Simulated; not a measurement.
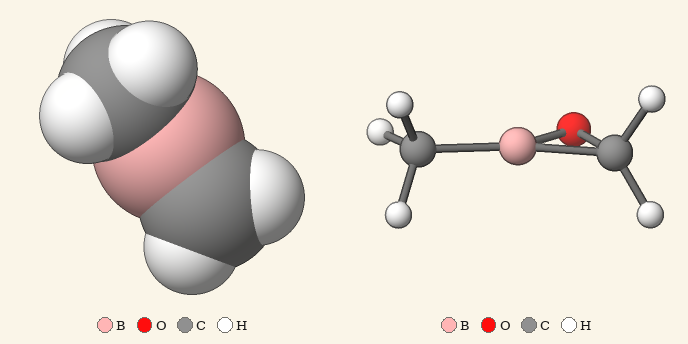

Two views of one molecule.

The computed structure is the end point of a PBE0-D4/def2-TZVP optimisation.

Give the formula.

Answer. C₂H₅BO, 9 atoms: 2 carbon, 5 hydrogen, 1 boron and 1 oxygen.

How many bonds of each kind are drawn?

Answer. 5 C–H, 2 C–B, 1 B–O, 1 C–O. Sticks follow a distance rule.

The PBE0-D4/def2-TZVP relaxation behind this (9 atoms in its input) took 16 s (wall time) on 4 threads of Intel Xeon at 2.5 GHz. The host was shared with other jobs. The program was a development build.
